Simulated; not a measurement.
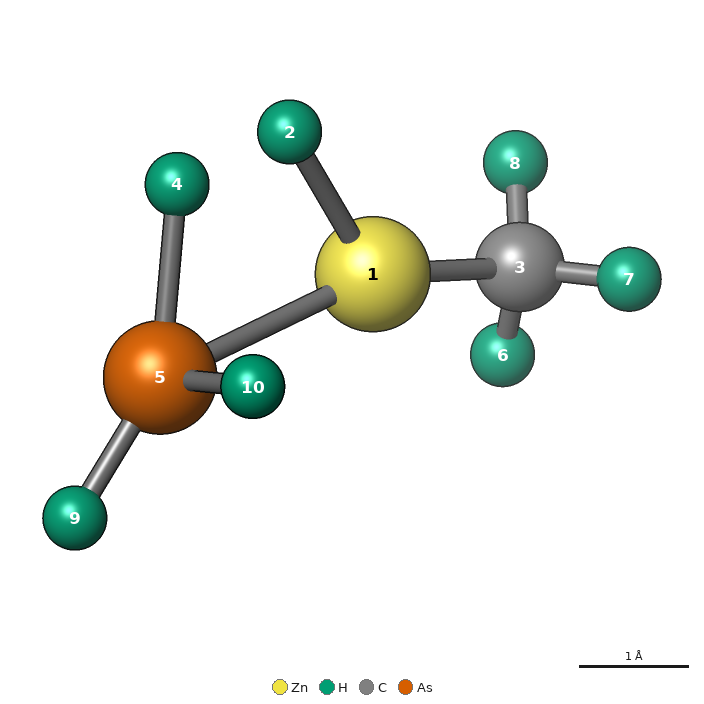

Source: calculation with the program.

Numbered structure. Geometry: start.

Give the bond lengths.

```
   bond  length (Å)
 Zn1–H2       1.953
 Zn1–C3       1.957
Zn1–As5       2.608
  C3–H6       1.101
  C3–H7       1.102
  C3–H8       1.101
 H4–As5       1.789
 As5–H9       1.538
As5–H10       1.519
```

Cost: the PBE0-D4/def2-SVP run behind this (10 atoms in its input) took 44 s on 8 threads of Arm Neoverse V1. The host was shared, and the program was a development build.
